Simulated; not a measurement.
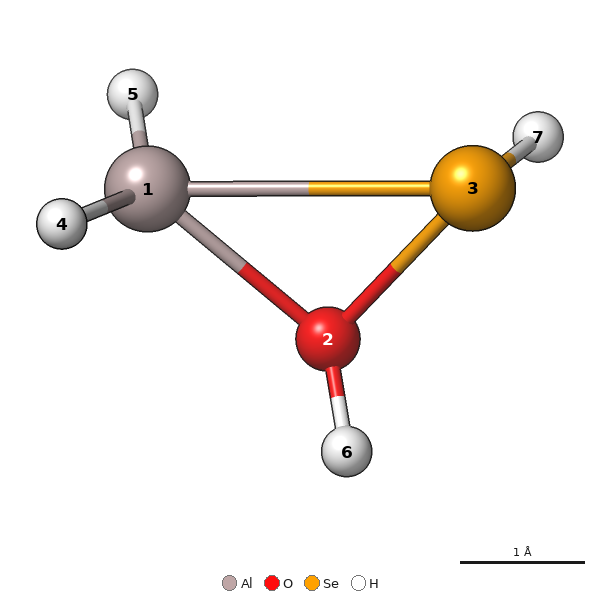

Orthographic view with a scale bar. State: charge +1, singlet. Computed geometry: PBE0-D4/def2-TZVP optimisation. No frequency run is at hand to confirm it as a minimum.

Write Cartesian coordinates in Å in the frame of the picture: x to the right, y up, z towards the viewer, origin at the mean of the atomic positions.

```xyz
7
AlH4OSe
Al  -1.15   0.35   0.03
O    0.31  -0.87  -0.16
Se   1.48   0.35   0.62
H   -1.85   0.06   1.40
H   -1.27   1.11  -1.32
H    0.46  -1.78   0.13
H    2.01   0.77  -0.70
```

The PBE0-D4/def2-TZVP relaxation behind this (7 atoms in its input) took 35 s of wall time on 2 threads of Arm Neoverse V2. The host was shared, so the time is rough. The program was a development build.
